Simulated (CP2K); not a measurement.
# [NH2]− (SMILES [NH2-]) at HF/aug-cc-pVTZ

Aim: the energy change on altering one bond length of [NH2]− at HF/aug-cc-pVTZ, from 2 runs. 

The calculation is run with CP2K 2026.2.

**1. Starting point**

[NH2]−: 3 atoms, total charge -1, spin state singlet. As SMILES, `[NH2-]`. The coordinates come from a PBE0-D4/def2-TZVPD relaxation.

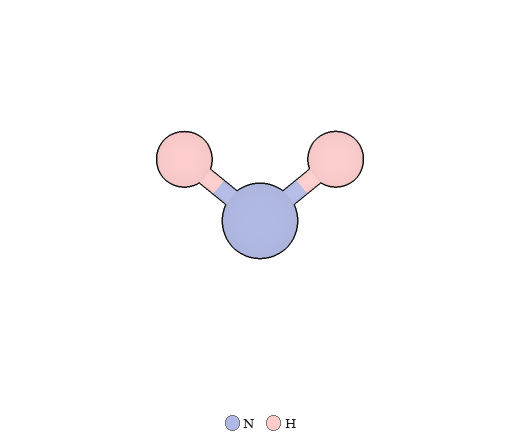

The structure, seen from a chosen angle (nitrogen light blue, hydrogen pink).

**2. A single-point energy at HF/aug-cc-pVTZ**

mol.inp reads:

```
&GLOBAL
 PROJECT mol
 RUN_TYPE ENERGY
 PRINT_LEVEL MEDIUM
&END GLOBAL

&FORCE_EVAL
 METHOD QS
 &DFT
  BASIS_SET_FILE_NAME ./aug_cc_pvtz.basis
  POTENTIAL_FILE_NAME POTENTIAL
  CHARGE -1
  MULTIPLICITY 1
  &QS
   METHOD GAPW
   EPS_DEFAULT 1.0E-10
  &END QS
  &MGRID
   CUTOFF 280
   REL_CUTOFF 50
   NGRIDS 4
  &END MGRID
  &POISSON
   PERIODIC NONE
   POISSON_SOLVER WAVELET
  &END POISSON
  ! self-consistent field
  &SCF
   SCF_GUESS ATOMIC
   EPS_SCF 1.0E-07
   MAX_SCF 80
   ADDED_MOS 5
   &DIAGONALIZATION
    ALGORITHM STANDARD
   &END DIAGONALIZATION
   &MIXING
    METHOD DIRECT_P_MIXING
    ALPHA 0.4
   &END MIXING
  &END SCF
  &XC
   &XC_FUNCTIONAL NONE
   &END XC_FUNCTIONAL
   &HF
    FRACTION 1
    &SCREENING
     EPS_SCHWARZ 1.0E-10
     SCREEN_ON_INITIAL_P F
    &END SCREENING
    &INTERACTION_POTENTIAL
     POTENTIAL_TYPE COULOMB
    &END INTERACTION_POTENTIAL
    &MEMORY
     MAX_MEMORY 1050
    &END MEMORY
   &END HF
  &END XC
  &PRINT
   &MOMENTS
    PERIODIC F
    REFERENCE COM
    MAX_MOMENT 1
   &END MOMENTS
   &MO ON
    ENERGIES T
    OCCUPATION_NUMBERS T
    NDIGITS 6
    &EACH
     QS_SCF 0
    &END EACH
    ADD_LAST NUMERIC
   &END MO
   &LOWDIN ON
   &END LOWDIN
   &HIRSHFELD OFF
   &END HIRSHFELD
  &END PRINT
 &END DFT
 &SUBSYS
  &CELL
   ABC [angstrom] 13 13 13
   PERIODIC NONE
  &END CELL
  &COORD
   N      6.904950     6.195500     6.746700
   H      6.688250     7.199700     6.734000
   H      6.095050     5.800300     6.253300
  &END COORD
  &KIND N
   BASIS_SET aug-cc-pVTZ
   POTENTIAL ALL
   LEBEDEV_GRID 194
   RADIAL_GRID 100
  &END KIND
  &KIND H
   BASIS_SET aug-cc-pVTZ
   POTENTIAL ALL
   LEBEDEV_GRID 194
   RADIAL_GRID 100
  &END KIND
 &END SUBSYS
&END FORCE_EVAL
```

Run with:

```
OMP_NUM_THREADS=1 cp2k.psmp mol.inp > mol.out
```

The log of the run:

```text
CP2K| version string:                                       CP2K version 2026.2
 CP2K| Input file name                                                   mol.inp

 GLOBAL| Basis set file name                                 ./aug_cc_pvtz.basis
 GLOBAL| Potential file name                                           POTENTIAL
 GLOBAL| Coordinate file name                                      __STD_INPUT__
 GLOBAL| Method name                                                        CP2K
 GLOBAL| Project name                                                        mol
 GLOBAL| Run type                                                         ENERGY
 GLOBAL| FFT library                                                       FFTW3
 GLOBAL| Diagonalization library                                       ScaLAPACK
 GLOBAL| Global print level                                               MEDIUM
 GLOBAL| Total number of message passing processes                             1
 GLOBAL| Number of threads for this process                                    1
 GLOBAL| CPU model name                                                  UNKNOWN

 CELL| Volume [angstrom^3]:                                          2197.000000
 CELL| Vector a [angstrom]:      13.000     0.000     0.000   |a| =    13.000000
 CELL| Vector b [angstrom]:       0.000    13.000     0.000   |b| =    13.000000
 CELL| Vector c [angstrom]:       0.000     0.000    13.000   |c| =    13.000000
 CELL| Angle (b,c), alpha [degree]:                                    90.000000
 CELL| Angle (a,c), beta  [degree]:                                    90.000000
 CELL| Angle (a,b), gamma [degree]:                                    90.000000
 CELL| Numerically orthorhombic:                                             YES
 CELL| Periodicity                                                          NONE

 GENERATE|  Preliminary Number of Bonds generated:                             0
 GENERATE|  Achieved consistency in connectivity generation.

 DFT| Spin restricted Kohn-Sham (RKS) calculation                            RKS
 DFT| Multiplicity                                                             1
 DFT| Number of spin states                                                    1
 DFT| Charge                                                                  -1
 DFT| Self-interaction correction (SIC)                                       NO
 DFT| Cutoffs: density                                              1.000000E-10
 DFT|          gradient                                             1.000000E-10
 DFT|          tau                                                  1.000000E-10
 DFT|          cutoff_smoothing_range                               0.000000E+00
 DFT| XC density smoothing                                                  NONE
 DFT| XC derivatives                                                          PW

 FUNCTIONAL| NO EXCHANGE-CORRELATION FUNCTIONAL USED.

 QS| Method:                                                                GAPW
 QS| Density plane wave grid type                        NON-SPHERICAL FULLSPACE
 QS| Number of grid levels:                                                    4
 QS| Density cutoff [a.u.]:                                                140.0
 QS| Multi grid cutoff [a.u.]: 1) grid level                               140.0
 QS|                           2) grid level                                46.7
 QS|                           3) grid level                                15.6
 QS|                           4) grid level                                 5.2
 QS| Grid level progression factor:                                          3.0
 QS| Relative density cutoff [a.u.]:                                        25.0
 QS| Interaction thresholds: eps_pgf_orb:                                1.0E-05
 QS|                         eps_filter_matrix:                          0.0E+00
 QS|                         eps_core_charge:                            1.0E-12
 QS|                         eps_rho_gspace:                             1.0E-10
 QS|                         eps_rho_rspace:                             1.0E-10
 QS|                         eps_gvg_rspace:                             1.0E-05
 QS|                         eps_ppl:                                    1.0E-02
 QS|                         eps_ppnl:                                   1.0E-07
 QS| GAPW|      One center basis from orbital basis primitives
 QS| GAPW|                   eps_fit:                                    1.0E-04
 QS| GAPW|                   eps_iso:                                    1.0E-12
 QS| GAPW|                   eps_svd:                                    1.0E-08
 QS| GAPW|                   eps_cpc:                                    1.0E-10
 QS| GAPW|   atom-r-grid: quadrature:                                     GC_LOG
 QS| GAPW|      atom-s-grid:  max l :                                          6
 QS| GAPW|      max_l_rho0 :                                                   2

 ATOMIC KIND INFORMATION

  1. Atomic kind: N                                     Number of atoms:       1

     Orbital Basis Set                                               aug-cc-pVTZ

       Number of orbital shell sets:                                           8
       Number of orbital shells:                                              14
       Number of primitive Cartesian functions:                               22
       Number of Cartesian basis functions:                                   55
[... 139 lines left out ...]
 Number of orbital functions:                                                 92
 Number of independent orbital functions:                                     92

 SCF WAVEFUNCTION OPTIMIZATION

  Step     Update method      Time    Convergence         Total energy    Change
  ------------------------------------------------------------------------------

     1 P_Mix/Diag. 0.40E+00    4.9    41.54102338       -59.1658669645 -5.92E+01
     2 P_Mix/Diag. 0.40E+00    1.1    16.61205680       -57.5366483862  1.63E+00
     3 P_Mix/Diag. 0.40E+00    1.1     9.95949791       -56.6967821055  8.40E-01
[... 8 lines of this table left out ...]
    12 P_Mix/Diag. 0.40E+00    1.2     0.09769738       -55.5590106051  7.11E-03
    13 DIIS/Diag.  0.91E-03    1.3     0.05667965       -55.5547561274  4.25E-03
    14 DIIS/Diag.  0.10E-03    1.3     0.00008282       -55.5484062243  6.35E-03
    15 DIIS/Diag.  0.92E-04    1.3     0.00030120       -55.5484062275 -3.23E-09
    16 DIIS/Diag.  0.62E-04    1.2     0.00005865       -55.5484062534 -2.59E-08
    17 DIIS/Diag.  0.12E-04    1.2     0.00002731       -55.5484062581 -4.63E-09
    18 DIIS/Diag.  0.43E-05    1.3     0.00000899       -55.5484062585 -4.46E-10
    19 DIIS/Diag.  0.21E-05    1.3     0.00000293       -55.5484062586 -3.71E-11
    20 DIIS/Diag.  0.82E-06    1.3     0.00000134       -55.5484062586 -5.78E-12
    21 DIIS/Diag.  0.14E-06    1.2     0.00000025       -55.5484062586 -9.17E-13
    22 DIIS/Diag.  0.40E-07    1.2     0.00000006       -55.5484062586 -1.56E-13

  *** SCF run converged in    22 steps ***

  Electronic density on regular grids:         -7.9816509317        2.0183490683
  Core density on regular grids:                9.0000000000        0.0000000000
  Hard and soft densities (Lebedev):          -43.5303094443      -41.5119611275
  Total Rho_soft + Rho1_hard - Rho1_soft       -9.9999992486
  Total charge density (r-space):              -0.9999992486
  Total Rho_soft + Rho0_soft (g-space):        -0.9999992725

  Overlap energy of the core charge distribution:               0.00000024186392
  Self energy of the core charge distribution:                -50.62052466092338
  Core Hamiltonian energy:                                     -6.45420787812726
  Hartree energy:                                              17.56079280254692
  Exchange-correlation energy:                                  0.00000000000000
  Hartree-Fock Exchange energy:                                -7.42651084888122

  GAPW| Exc from hard and soft atomic rho1:                     0.00000000000000
  GAPW| local Eh = 1 center integrals:                         -8.60795591504267

  Total energy:                                               -55.54840625856369

 MO| EIGENVALUES AND OCCUPATION NUMBERS
 MO|
 MO|  Index      Eigenvalue [a.u.]        Eigenvalue [eV]             Occupation
 MO|      1             -15.225916            -414.318255               2.000000
 MO|      2              -0.760638             -20.698015               2.000000
 MO|      3              -0.289669              -7.882295               2.000000
[... 6 lines of this table left out ...]
 MO|     10               0.328310               8.933775               0.000000
 MO| Sum:                                                              10.000000
 MO| E(Fermi):           -0.049050 a.u.         -1.334731 eV
 MO| Band gap:            0.214462 a.u.          5.835802 eV

 !-----------------------------------------------------------------------------!
                     Mulliken Population Analysis

 #  Atom  Element  Kind  Atomic population                           Net charge
       1     N        1          8.222812                             -1.222812
       2     H        2          0.888606                              0.111394
       3     H        2          0.888581                              0.111419
 # Total charge                             10.000000                 -1.000000

 !-----------------------------------------------------------------------------!

 LOWDIN POPULATION ANALYSIS

 #  Atom  Element  Kind  Atomic population                           Net charge
       1     N        1          6.969769                              0.030231
       2     H        2          1.515123                             -0.515123
       3     H        2          1.515108                             -0.515108
 # Total charge                             10.000000                 -1.000000

 ELECTRIC/MAGNETIC MOMENTS
  Reference Point [Bohr]             12.92642442     11.78019489     12.68925120
  Charges
    Electronic=    -10.00000000    Core=     9.00000000    Total=    -1.00000000
  Dipoles are based on the traditional operator.
  Dipole moment [Debye]
    X= -0.1189917E+01 Y=  0.7059189E+00 Z= -0.5866099E+00  Total=      1.5027760

 ENERGY| Total FORCE_EVAL ( QS ) energy [hartree]            -55.548406258563688

 MEMORY| Estimated peak process memory [MiB]                                 839

 -------------------------------------------------------------------------------
 ----                             MULTIGRID INFO                            ----
 -------------------------------------------------------------------------------
 count for grid        1:          23792          cutoff [a.u.]          140.00
 count for grid        2:           5018          cutoff [a.u.]           46.67
 count for grid        3:           2166          cutoff [a.u.]           15.56
 count for grid        4:            379          cutoff [a.u.]            5.19
 total gridlevel count  :          31355

 -------------------------------------------------------------------------------
 -                                                                             -
 -                                T I M I N G                                  -
 -                                                                             -
 -------------------------------------------------------------------------------
 SUBROUTINE                       CALLS  ASD         SELF TIME        TOTAL TIME
                                MAXIMUM       AVERAGE  MAXIMUM  AVERAGE  MAXIMUM
 CP2K                                 1  1.0    0.064    0.064   31.561   31.561
 qs_energies                          1  2.0    0.000    0.000   30.983   30.983
 scf_env_do_scf                       1  3.0    0.000    0.000   30.677   30.677
 scf_env_do_scf_inner_loop           22  4.0    0.002    0.002   30.677   30.677
 qs_ks_update_qs_env                 22  5.0    0.000    0.000   25.683   25.683
 rebuild_ks_matrix                   22  6.0    0.000    0.000   25.682   25.682
 qs_ks_build_kohn_sham_matrix        22  7.0    0.003    0.003   25.682   25.682
 fft_wrap_pw1pw2                    291  9.2    0.004    0.004   15.016   15.016
 fft_wrap_pw1pw2_140                156 10.0    1.491    1.491   14.498   14.498
 pw_poisson_solve                    22  8.0    0.779    0.779   12.361   12.361
 fft3d_s                            292 11.2    7.795    7.795    7.800    7.800
 ps_wavelet_solve                    22  9.0    5.285    5.285    5.440    5.440
 qs_rho_update_rho_low               23  5.0    0.000    0.000    5.239    5.239
 calculate_rho_elec                  23  6.0    0.164    0.164    5.230    5.230
 hfx_ks_matrix                       22  8.0    0.000    0.000    5.174    5.174
 -------------------------------------------------------------------------------

 -------------------------------------------------------------------------------
```

Wall time 32 s (1 thread of Arm Neoverse V2, shared host); peak memory 0.9 GiB.

(Continued in part 2 of 2.)
